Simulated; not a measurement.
# MnPd2: one candidate structure, part 2 of 3

Where does MnPd2 go from the start given, AlB2 type (P6/mmm, No. 191)?

DFT PBE, scalar-relativistic, plane waves, PAW. Earlier steps stand in the parts before.

## 4. Rough relaxation on the coarse mesh

Input file input.yaml:

```yaml
crystal:
  lattice:
    - [4.4952750326, 0.0, 0.0]
    - [-2.2476375163, 3.8930223752, 0.0]
    - [0.0, 0.0, 2.6901326911]
  atoms:
    - { symbol: Mn, position: [0.0, 0.0, 0.0], spin: 4.37 }
    - { symbol: Pd, position: [0.3333333333, 0.6666666667, 0.5] }
    - { symbol: Pd, position: [0.6666666667, 0.3333333333, 0.5] }
basis:
  ecutwfc: 420
kpoints:
  mp_grid: { grid: [6, 6, 6] }
hamiltonian:
  xc: pbe
scf:
  occupations: { method: gaussian, width: 0.1 }
  lower_state_search: "off"
output:
  forces: true
  stress: true
  eigenvalues: true
  populations: true
magnetization:
  spin_polarized: true
relax:
  adjacent_minimum: "off"
  f_tol: 0.04
  max_steps: 70
  cell: { stress_tol: 0.4 }
```

The run is started by

```bash
> dft run input.yaml --threads 1 --pin off --max-ram 2560MiB --backend cpu --events-out ev --progress --plain --runs-dir out
```

The log of the run:

```text
Warning: RAYON_NUM_THREADS=1 ignored (pool sized by the plan → 1); use --threads N
Engine: dft, aarch64-unknown-linux-gnu
Pseudopotentials: kind: paw
Pseudopotential: Mn, paw, valence charge 15, recommended cutoff 420 eV (normal), Mn.paw
Pseudopotential: Pd, paw, valence charge 18, recommended cutoff 420 eV (normal), Pd.paw
Functional definition: PBE
  parameter kappa = 0.804
  parameter beta = 0.06672455060314922
  exchange = pbe_x(kappa = kappa, mu = beta*pi^2/3)
  correlation = pbe_c(beta = beta)
Crystal: 3 atoms, lattice volume = 47.078 Å³
Basis set: ecut = 420 eV, 927 PW (Γ), exchange–correlation on 64×64×36 points (8 copies of the dense FFT grid, shifted against one another)
Bands: 34, of which v1, the nominal top of the filled ones, is band 26 counted from 1 (25 counted from 0)
Symmetry: 24 space group operations
Space group: P6/mmm (ITA 191), of the structure as read, at distance tolerance 3.6e-5 Å
Magnetic group: BNS 191.233 (UNI 1463), of the structure as read, at distance tolerance 3.6e-5 Å
k-points: 28 of 216
Non-local potential: Mn, projectors of the file, l = 0: 3, l = 1: 2, l = 2: 3, l = 3: 1
Non-local potential: Pd, projectors of the file, l = 0: 2, l = 1: 2, l = 2: 2, l = 3: 1
PAW form: soft (Blöchl's): semilocal exchange-correlation on the pseudo side does not see the compensation charge
PAW one-centre angular grid: Mn, 590 points (default); XC on 64 Gauss nodes
PAW one-centre angular grid: Pd, 590 points (default); XC on 64 Gauss nodes
Initial density: superposition of atomic densities (chi_scale 0.1, normalization cell, long waves kept (reshape's long-wave potential 0.00 eV rms))
Starting moments: Σ|m| = 4.37 μB on 1 of 3 sites
Initial wavefunctions: pseudopotential atomic-orbital guess
Functional: x = pbe(κ = 0.804, μ = 0.2195149727645171), c = pbe(β = 0.06672455060314922)
SCF iter   1: F=—  HF=-17868.571354 eV  |F-HF|=—  |Δ(HF+E_count)|=         —  Δρ=5.00e-1 (↑2.07e-1 ↓5.00e-1)  dr2=3.16e2  dr2_m=1.66e1  M=0.466 μB ∫|m|=0.524 μB  β_m=0.30  ethr=3.10e-3  ⟨swp⟩=5.3  Hψ=6754  notcnv=0
preconditioner: auto → none  [metal: Δε(μ)=0.032 eV  Ē_g=8.579 eV  σ=0.100 eV  W_gap=0.18  n_scr=8 (ndim 8)  ℏωp=28.1 eV  f_vac=0.000  D(μ)=3.78/eV (n_scr^D=44)  sad-step TF]
SCF iter   2: F=—  HF=-17851.413749 eV  |F-HF|=—  |Δ(HF+E_count)|=    1.72e1  Δρ=2.92e-1 (↑2.92e-1 ↓9.21e-2)  dr2=6.07e1  dr2_m=4.76e0  M=2.689 μB ∫|m|=2.742 μB  β_m=0.30  ethr=3.10e-3  ⟨swp⟩=4.0  Hψ=4830  notcnv=0  defer=138
SCF iter   3: F=—  HF=-17844.759433 eV  |F-HF|=—  |Δ(HF+E_count)|=    6.65e0  Δρ=4.81e-2 (↑4.30e-2 ↓4.81e-2)  dr2=2.98e0  dr2_m=4.93e-2  M=4.471 μB ∫|m|=4.495 μB  β_m=0.30  ethr=3.10e-3  ⟨swp⟩=4.0  Hψ=4578  notcnv=0  defer=143
SCF iter   4: F=—  HF=-17844.475681 eV  |F-HF|=—  |Δ(HF+E_count)|=   2.84e-1  Δρ=2.63e-2 (↑1.72e-2 ↓2.63e-2)  dr2=5.11e-1  dr2_m=3.96e-2  M=4.414 μB ∫|m|=4.462 μB  β_m=0.30  ethr=3.10e-3  ⟨swp⟩=2.5  Hψ=3003  notcnv=0  defer=149
SCF iter   5: F=—  HF=-17844.474756 eV  |F-HF|=—  |Δ(HF+E_count)|=   9.25e-4  Δρ=1.08e-2 (↑1.08e-2 ↓9.22e-3)  dr2=2.15e-2  dr2_m=3.15e-2  M=4.372 μB ∫|m|=4.435 μB  β_m=0.30  ethr=1.00e-3  ⟨swp⟩=2.4  Hψ=3056  notcnv=0  defer=149
SCF iter   6: F=—  HF=-17844.492375 eV  |F-HF|=—  |Δ(HF+E_count)|=   1.76e-2  Δρ=8.74e-3 (↑6.60e-3 ↓8.74e-3)  dr2=1.90e-2  dr2_m=2.31e-2  M=4.399 μB ∫|m|=4.470 μB  β_m=0.30  ethr=4.22e-5  ⟨swp⟩=2.1  Hψ=3396  notcnv=0  defer=149
Mixer restart at iter 6: flushing history
spin-set hold released at iteration 6 (the charge has settled, or the pull on large starting moments outlasts its swing): the magnetisation degrees of freedom join the quasi-Newton model from the next iteration; the mixer history was flushed
SCF iter   7: F=—  HF=-17844.500849 eV  |F-HF|=—  |Δ(HF+E_count)|=   8.47e-3  Δρ=7.50e-3 (↑7.50e-3 ↓5.69e-3)  dr2=6.39e-2  dr2_m=8.81e-3  M=4.366 μB ∫|m|=4.444 μB  β_m=0.27  ethr=3.73e-5  ⟨swp⟩=2.1  Hψ=2774  notcnv=0  defer=145
SCF iter   8: F=—  HF=-17844.500012 eV  |F-HF|=—  |Δ(HF+E_count)|=   8.38e-4  Δρ=8.36e-3 (↑3.95e-3 ↓8.36e-3)  dr2=4.56e-2  dr2_m=1.15e-2  M=4.420 μB ∫|m|=4.496 μB  β_m=0.10  ethr=3.73e-5  ⟨swp⟩=2.2  Hψ=2974  notcnv=0  defer=145
SCF iter   9: F=—  HF=-17844.497980 eV  |F-HF|=—  |Δ(HF+E_count)|=   2.03e-3  Δρ=4.46e-3 (↑3.21e-3 ↓4.46e-3)  dr2=3.54e-3  dr2_m=5.94e-3  M=4.406 μB ∫|m|=4.488 μB  β_m=0.19  ethr=3.73e-5  ⟨swp⟩=1.4  Hψ=2067  notcnv=0  defer=143
SCF iter  10: F=—  HF=-17844.500163 eV  |F-HF|=—  |Δ(HF+E_count)|=   2.18e-3  Δρ=1.06e-3 (↑9.14e-4 ↓1.06e-3)  dr2=4.17e-5  dr2_m=4.12e-4  M=4.413 μB ∫|m|=4.504 μB  β_m=0.40  ethr=6.95e-6  ⟨swp⟩=2.0  Hψ=2288  notcnv=0  defer=143
SCF iter  11: F=—  HF=-17844.500375 eV  |F-HF|=—  |Δ(HF+E_count)|=   2.12e-4  Δρ=3.29e-4 (↑2.01e-4 ↓3.29e-4)  dr2=4.63e-5  dr2_m=2.43e-5  M=4.418 μB ∫|m|=4.514 μB  β_m=0.61  ethr=8.17e-8  ⟨swp⟩=2.0  Hψ=2873  notcnv=0  defer=143
SCF iter  12: F=—  HF=-17844.500202 eV  |F-HF|=—  |Δ(HF+E_count)|=   1.73e-4  Δρ=6.45e-5 (↑4.57e-5 ↓6.45e-5)  dr2=5.78e-7  dr2_m=1.26e-6  M=4.421 μB ∫|m|=4.517 μB  β_m=0.69  ethr=8.17e-8  ⟨swp⟩=2.1  Hψ=2375  notcnv=0  defer=143
SCF iter  13: F=—  HF=-17844.500202 eV  |F-HF|=—  |Δ(HF+E_count)|=   5.96e-7  Δρ=3.00e-5 (↑1.50e-5 ↓3.00e-5)  dr2=3.46e-7  dr2_m=1.63e-7  M=4.421 μB ∫|m|=4.518 μB  β_m=0.78  ethr=1.96e-10  ⟨swp⟩=9.4  Hψ=9021  notcnv=0
SCF iter  14: F=-17844.500202 eV  HF=-17844.500202 eV  |F-HF|=1.49e-8  |Δ(HF+E_count)|=   4.19e-8  Δρ=8.69e-6 (↑5.00e-6 ↓8.69e-6)  dr2=2.35e-8  dr2_m=1.86e-8  M=4.421 μB ∫|m|=4.518 μB  ethr=1.96e-10  ⟨swp⟩=2.7  Hψ=6276  notcnv=0
SCF 1 converged in 14 iterations: F = -17844.500202 eV  dr2 = 2.35e-8
relax step   1: F+E_penalty+E_count = -17844.50020216 eV  Δ(F+E_penalty+E_count) = +0.000e0 eV  max|allowed force component| = 9.252e-18 eV/Å  Δτ_max = 0.0000 Å  P = +0.706 GPa  Ω = 47.078 Å³  (14 SCF iters, dr2 threshold 1.00e-7 eV, accepted)
Crystal: 3 atoms, lattice volume = 47.441 Å³
Basis set: ecut = 420 eV, 939 PW (Γ), exchange–correlation on 64×64×36 points (8 copies of the dense FFT grid, shifted against one another)
Initial density: handed on by an earlier stage of this run
Starting moments: Σ|m| = 4.37 μB on 1 of 3 sites; this step starts from the density that it was given
Initial wavefunctions: those handed on with the density
iter 1 solved again at ethr=4.61e-5 eV; its pass at ethr=3.10e-3 eV (dr2=2.35e-2 eV) is discarded
SCF iter   1: F=—  HF=-17844.519893 eV  |F-HF|=—  |Δ(HF+E_count)|=         —  Δρ=5.37e-3 (↑3.24e-3 ↓5.37e-3)  dr2=2.34e-2  dr2_m=5.25e-3  M=4.532 μB ∫|m|=4.613 μB  β_m=0.30  ethr=4.61e-5  ⟨swp⟩=1.4  Hψ=8816  notcnv=0
preconditioner: auto → none  [metal: Δε(μ)=0.036 eV  Ē_g=8.435 eV  σ=0.100 eV  W_gap=0.20  n_scr=8 (ndim 8)  ℏωp=28.0 eV  f_vac=0.000  D(μ)=2.40/eV (n_scr^D=26)]
SCF iter   2: F=—  HF=-17844.526551 eV  |F-HF|=—  |Δ(HF+E_count)|=   6.66e-3  Δρ=7.21e-3 (↑5.55e-3 ↓7.21e-3)  dr2=9.91e-2  dr2_m=1.49e-3  M=4.489 μB ∫|m|=4.576 μB  β_m=0.16  ethr=4.59e-5  ⟨swp⟩=2.2  Hψ=2952  notcnv=0  recentre
SCF iter   3: F=—  HF=-17844.518614 eV  |F-HF|=—  |Δ(HF+E_count)|=   7.94e-3  Δρ=3.56e-3 (↑2.35e-3 ↓3.56e-3)  dr2=6.12e-3  dr2_m=2.95e-3  M=4.527 μB ∫|m|=4.610 μB  β_m=0.13  ethr=4.59e-5  ⟨swp⟩=2.0  Hψ=2637  notcnv=0  defer=2
SCF iter   4: F=—  HF=-17844.518575 eV  |F-HF|=—  |Δ(HF+E_count)|=   3.97e-5  Δρ=1.73e-3 (↑1.73e-3 ↓1.66e-3)  dr2=3.18e-4  dr2_m=1.08e-3  M=4.525 μB ∫|m|=4.609 μB  β_m=0.23  ethr=1.20e-5  ⟨swp⟩=1.0  Hψ=2065  notcnv=0  defer=2
SCF iter   5: F=—  HF=-17844.519036 eV  |F-HF|=—  |Δ(HF+E_count)|=   4.62e-4  Δρ=3.27e-4 (↑2.70e-4 ↓3.27e-4)  dr2=1.05e-4  dr2_m=2.50e-5  M=4.536 μB ∫|m|=4.621 μB  β_m=0.35  ethr=6.23e-7  ⟨swp⟩=2.0  Hψ=3144  notcnv=0  defer=2
SCF iter   6: F=—  HF=-17844.519026 eV  |F-HF|=—  |Δ(HF+E_count)|=   1.04e-5  Δρ=1.93e-4 (↑1.93e-4 ↓1.88e-4)  dr2=1.37e-5  dr2_m=1.25e-5  M=4.539 μB ∫|m|=4.624 μB  β_m=0.46  ethr=2.07e-7  ⟨swp⟩=1.1  Hψ=1895  notcnv=0  defer=2
SCF iter   7: F=—  HF=-17844.519033 eV  |F-HF|=—  |Δ(HF+E_count)|=   6.63e-6  Δρ=7.36e-5 (↑7.36e-5 ↓7.29e-5)  dr2=3.24e-7  dr2_m=2.11e-6  M=4.541 μB ∫|m|=4.626 μB  β_m=0.66  ethr=2.69e-8  ⟨swp⟩=2.1  Hψ=2565  notcnv=0  defer=2
SCF iter   8: F=—  HF=-17844.519034 eV  |F-HF|=—  |Δ(HF+E_count)|=   1.81e-6  Δρ=6.58e-5 (↑1.68e-5 ↓6.58e-5)  dr2=2.06e-6  dr2_m=6.73e-7  M=4.542 μB ∫|m|=4.627 μB  β_m=0.66  ethr=5.88e-10  ⟨swp⟩=6.2  Hψ=8067  notcnv=0
SCF iter   9: F=—  HF=-17844.519034 eV  |F-HF|=—  |Δ(HF+E_count)|=   3.89e-8  Δρ=3.56e-5 (↑6.29e-6 ↓3.56e-5)  dr2=8.33e-7  dr2_m=1.43e-7  M=4.542 μB ∫|m|=4.628 μB  β_m=0.83  ethr=6.35e-10  ⟨swp⟩=2.2  Hψ=2666  notcnv=0
SCF iter  10: F=-17844.519034 eV  HF=-17844.519034 eV  |F-HF|=8.88e-9  |Δ(HF+E_count)|=   4.41e-8  Δρ=6.27e-6 (↑3.42e-6 ↓6.27e-6)  dr2=1.66e-8  dr2_m=8.42e-9  M=4.542 μB ∫|m|=4.628 μB  ethr=5.88e-10  ⟨swp⟩=2.6  Hψ=5900  notcnv=0
SCF 2 converged in 10 iterations: F = -17844.519034 eV  dr2 = 1.66e-8
relax step   2: F+E_penalty+E_count = -17844.51903442 eV  Δ(F+E_penalty+E_count) = -1.883e-2 eV  max|allowed force component| = 1.110e-16 eV/Å  Δτ_max = 0.0000 Å  P = +0.320 GPa  Ω = 47.441 Å³  energy of the carried Pulay correction = -1.300e-4 eV  (10 SCF iters, dr2 threshold 3.00e-7 eV, accepted)
Basis set: ecut = 420 eV, 939 PW (Γ), exchange–correlation on 60×60×40 points (8 copies of the dense FFT grid, shifted against one another)
Initial wavefunctions: pseudopotential atomic-orbital guess (no wavefunctions were taken with the density)
iter 1 solved again at ethr=7.76e-9 eV; its pass at ethr=3.10e-3 eV (dr2=3.96e-6 eV) is discarded
SCF iter   1: F=—  HF=-17844.519065 eV  |F-HF|=—  |Δ(HF+E_count)|=         —  Δρ=1.13e-4 (↑1.13e-4 ↓1.11e-4)  dr2=6.37e-7  dr2_m=3.54e-8  M=4.542 μB ∫|m|=4.628 μB  β_m=0.30  ethr=7.76e-9  ⟨swp⟩=3.3  Hψ=12527  notcnv=0
preconditioner: auto → none  [metal: Δε(μ)=0.026 eV  Ē_g=8.423 eV  σ=0.100 eV  W_gap=0.15  n_scr=8 (ndim 8)  ℏωp=28.0 eV  f_vac=0.000  D(μ)=2.63/eV (n_scr^D=26)]
SCF iter   2: F=—  HF=-17844.519103 eV  |F-HF|=—  |Δ(HF+E_count)|=   3.79e-5  Δρ=7.93e-5 (↑7.93e-5 ↓7.76e-5)  dr2=3.12e-7  dr2_m=1.48e-8  M=4.542 μB ∫|m|=4.628 μB  β_m=0.54  ethr=1.25e-9  ⟨swp⟩=1.0  Hψ=1904  notcnv=0
SCF iter   3: F=—  HF=-17844.519137 eV  |F-HF|=—  |Δ(HF+E_count)|=   3.41e-5  Δρ=5.17e-5 (↑3.73e-5 ↓5.17e-5)  dr2=4.12e-6  dr2_m=4.59e-8  M=4.542 μB ∫|m|=4.628 μB  β_m=0.34  ethr=6.12e-10  ⟨swp⟩=2.0  Hψ=2962  notcnv=0  recentre
SCF iter   4: F=—  HF=-17844.519140 eV  |F-HF|=—  |Δ(HF+E_count)|=   2.26e-6  Δρ=7.00e-6 (↑6.60e-6 ↓7.00e-6)  dr2=1.01e-8  dr2_m=6.61e-10  M=4.542 μB ∫|m|=4.628 μB  β_m=0.49  ethr=6.12e-10  ⟨swp⟩=2.2  Hψ=2724  notcnv=0
SCF iter   5: F=-17844.519140 eV  HF=-17844.519140 eV  |F-HF|=6.48e-10  |Δ(HF+E_count)|=   2.91e-7  Δρ=9.62e-7 (↑9.62e-7 ↓8.96e-7)  dr2=9.64e-10  dr2_m=4.62e-11  M=4.542 μB ∫|m|=4.628 μB  ethr=3.76e-12  ⟨swp⟩=2.6  Hψ=6537  notcnv=0
SCF 3 converged in 5 iterations: F = -17844.519140 eV  dr2 = 9.64e-10
relax step   3: F+E_penalty+E_count = -17844.51913987 eV  Δ(F+E_penalty+E_count) = -1.055e-4 eV  max|allowed force component| = 7.401e-17 eV/Å  Δτ_max = 0.0000 Å  P = +0.318 GPa  Ω = 47.441 Å³  stress off target by 3.81e-1 GPa  SCF on the basis re-selected at this cell (its energy is not comparable with the rows above)  (5 SCF iters)
basis re-selected at this cell: Δ(F+E_penalty+E_count) = -1.055e-4 eV, ΔP = -0.003 GPa vs the last step (what re-selecting the basis moved, of the pressure what is left beyond the Pulay correction that the steps carried, after the strain that the cell walked since its last selection, with what the two solves' SCF thresholds leave and, on support functions, any second-order correction that the steps lacked; it is no measure of the basis error at this ecutwfc). The dense FFT grid was sized anew with the basis: this SCF ran on 30×30×20 points, the steps before it on 32×32×18, so part of this shift can come from that change (see relax.cell in the input reference). This SCF's stress stands 3.81e-1 GPa from its target on what of the cell is left free (relax.cell.stress_tol is 4.00e-1 GPa) and its largest allowed force component is 7.40e-17 eV/Å (relax.f_tol is 4.00e-2 eV/Å): within both
SCF converged after 5 iterations
Magnetization: 4.5420 μB (27.7710 up, 23.2290 down)
Absolute magnetization: 4.6282 μB (∫|ρ↑−ρ↓|, with the PAW one-centre terms)
Spin contamination: 0.1974 ħ² per cell (⟨S²⟩ above its minimum at these occupations)
Per-site moments (μB) at R_I (Å): [(4.076407111669639, 1.1350121559890958), (0.15794109248687244, 1.0626448549279872), (0.15794109248687252, 1.0626448549279872)]
Free energy (F): -17844.519140 eV
Harris-Foulkes:  -17844.519140 eV  (|F-HF|=6.48e-10)
Internal energy: -17844.505996 eV  (E = F + TS)
E sigma→0 (E₀):  -17844.512568 eV
Entropy (-TS):   -0.013144 eV (-4.381 meV/atom)
Fermi energy:    16.815200 eV
--- Per-component energies (eV) ---
  E_band       = -595.568492
  E_kinetic    = 1327.367785
  E_local      = -5751.814455  (includes V_loc(G=0)·N_el)
  E_nonlocal   = 683.594162
  E_hartree    = 2338.368253
  E_xc         = -448.843962
  E_vxc        = -565.738190  (∫ρ·V_xc dr)
  E_paw        = -8805.831119  (= ΣΔE_a)
  E_vpaw       = -965.715904  (= ΣTr[D̂ρ^β])
  E_aug_tail   = 0.000335  (compensation charges beyond the density's cutoff)
  E_ewald      = -7187.346996
  E_smearing   = -0.013144  (= −TS)
  E_closure    = 0.000000  (closes the sum)
  Σ components = -17844.519140   (vs F -17844.519140, Δ=0.00e0)
--- Forces (eV/Å), atoms counted from 1 ---
  atom   1  Mn     0.00000000     0.00000000     0.00000000
  atom   2  Pd    -0.00000000    -0.00000000     0.00000000
  atom   3  Pd     0.00000000     0.00000000     0.00000000
  max |Σ_I F_I| component: 9.25e-18 eV/Å
--- Stress (GPa, compression-positive) ---
        0.381285      -0.000000       0.000000
       -0.000000       0.381285       0.000000
        0.000000       0.000000       0.190285
  P = ⅓ Tr σ = 0.3176 GPa (3.176 kbar)
--- Band table (eV; the first three rows and the last of 56) ---
  k-point 0 ↑: bands = ["-67.4133", "-67.3478", "-64.5394", "-33.3030", "-33.3030", "-33.2762", "-33.2762", "-33.2304", "-32.9979", "-32.9979", "-32.9526", "-32.8977", "9.4259", "12.0108", "13.3759", "13.3759", "13.5323", "13.5501", "13.5501", "13.7397", "14.2507", "14.2507", "14.6868", "14.6868", "14.9234", "14.9234", "16.3183", "16.3183", "22.8324", "22.8324", "22.9789", "22.9789", "23.0489", "24.9784"]
  k-point 1 ↑: bands = ["-67.4087", "-67.3434", "-64.5361", "-33.2973", "-33.2973", "-33.2694", "-33.2694", "-33.2634", "-33.0087", "-32.9971", "-32.9971", "-32.9499", "10.0187", "12.4777", "13.1284", "13.1284", "13.1757", "13.1757", "14.1211", "14.1211", "14.1416", "14.2784", "14.7669", "14.7669", "15.1263", "15.1263", "16.0737", "16.0737", "23.2590", "23.5653", "23.5653", "23.5899", "23.5899", "25.1108"]
  k-point 2 ↑: bands = ["-67.3995", "-67.3346", "-64.5295", "-33.3287", "-33.2860", "-33.2860", "-33.2556", "-33.2556", "-33.1202", "-33.0534", "-32.9956", "-32.9956", "11.4091", "12.4387", "12.4387", "12.7347", "12.7347", "13.4147", "14.1639", "14.1639", "14.6246", "14.6246", "15.3304", "15.3304", "15.3652", "15.8941", "15.8941", "16.0482", "21.6596", "24.2921", "24.9603", "24.9603", "25.2656", "25.2656"]
  k-point 27 ↓: bands = ["-67.2187", "-67.2187", "-60.1223", "-33.1630", "-33.0094", "-33.0094", "-32.9874", "-32.9874", "-32.8107", "-29.0790", "-28.9093", "-28.9093", "11.9548", "12.6706", "13.2565", "13.2565", "13.6740", "13.6740", "15.1600", "15.1600", "15.2564", "16.7727", "17.7946", "17.7946", "17.8440", "17.8440", "18.5814", "19.3132", "21.3771", "21.3771", "23.2536", "23.2536", "24.1510", "30.8852"]
--- Relaxed structure (2 steps of the walk, 2 accepted, 1 SCFs on fresh bases) ---
  F+E_penalty+E_count = -17844.51913987 eV   max|allowed force component| = 7.401e-17 eV/Å   (the final SCF, on the basis selected at the relaxed cell)
  cell:  # Å, volume = 47.4413 Å³
    - [4.461951222150139, 0.0, 0.0]
    - [-2.2309756110750696, 3.8641631088290445, 0.0]
    - [0.0, 0.0, 2.7515446205796263]
  atoms:
    - { symbol: Mn, position: [-6.536979298992121e-35, -1.6490443317672008e-35, 0.0] }
    - { symbol: Pd, position: [0.33333333333333326, 0.6666666666666665, 0.5] }
    - { symbol: Pd, position: [0.6666666666666666, 0.33333333333333326, 0.5] }
--- Löwdin populations: 3 sites ---
  site symbol       q [e]    m [muB]
     0     Mn     14.9272     4.3159
     1     Pd     17.4420     0.1625
     2     Pd     17.4420     0.1625
  spilling = 0.023309 (of n_electrons = 51.000000)
```

Wall time 24 s (1 thread of Arm Neoverse V1, shared host); peak memory 0.36 GiB.

Step by step:

| step | energy from step 1 (eV/cell) | largest force component (eV/Å) | pressure (GPa) | volume (Å³) |
| --- | --- | --- | --- | --- |
| 1 | 0.0000 | 0.0000 | 0.71 | 47.08 |
| 2 | -0.0188 | 0.0000 | 0.32 | 47.44 |
| 3 | -0.0189 | 0.0000 | 0.32 | 47.44 |

Step 1 is the start. Step 3 repeats the geometry before it on a plane-wave basis chosen anew for that cell, so its energy need not be comparable with the rows above.

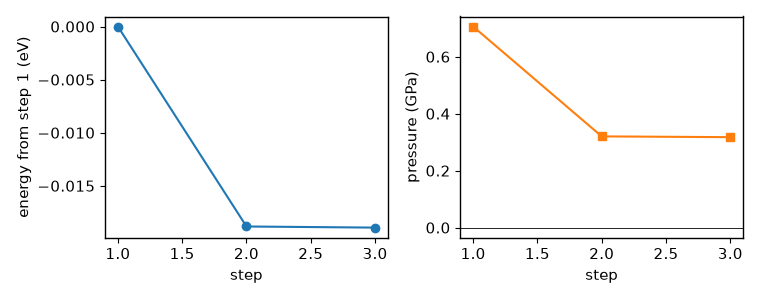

Energy and pressure along the relaxation.

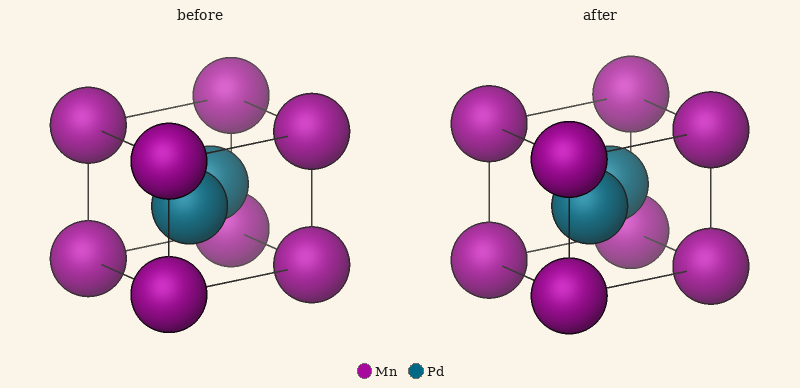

Before and after, at one scale. The change is too small to see at this scale.

|  | before | after | change |
| --- | --- | --- | --- |
| a (Å) | 4.495 | 4.462 | -0.7 % |
| b (Å) | 4.495 | 4.462 | -0.7 % |
| c (Å) | 2.690 | 2.752 | +2.3 % |
| volume (Å³/atom) | 15.69 | 15.81 | +0.8 % |
| shortest distance (Å) | 2.595 | 2.576 | -0.7 % |
| space group (0.01 Å) | P6/mmm | P6/mmm | same |

The run keeps the 24 symmetry operations of the start, so it could not have lowered the symmetry.

By site:

```tsv
atom	moment in the atom's sphere (μB)	Löwdin electrons
Mn1	4.08	14.93
Pd2	0.16	17.44
Pd3	0.16	17.44
```

The Löwdin counts miss 1.19 of the 51 electrons, which the atomic orbitals do not span, so they are no charges.

(Continued in part 3 of 3.)
